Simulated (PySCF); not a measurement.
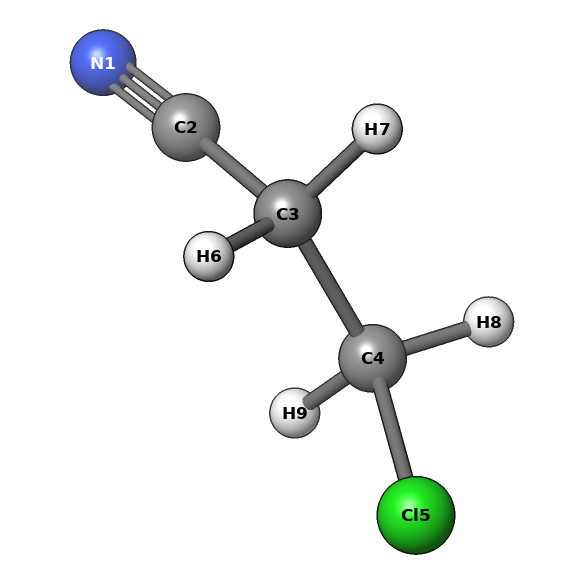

Geometry: an image of a reaction path computed with GFN2-xTB, not a minimum. Electric field gradients from the ground-state density, B3LYP/pcJ-1 (PySCF 2.14.0), non-relativistic apart from any core potentials.

Give the largest field-gradient component, the quadrupole coupling constant and the asymmetry for 14N at N1 (Q = 20.44 mb), 35Cl at Cl5 (Q = −81.7 mb).

```
atom  V_zz (a.u.)  e²qQ/h (MHz)     η
  N1       −0.987         −4.74  0.06
 Cl5        4.027         −77.3  0.02
```

Cost: the B3LYP/pcJ-1 indirect spin-spin coupling run behind this (9 atoms in its input) took 53 s on one thread (processor not recorded).
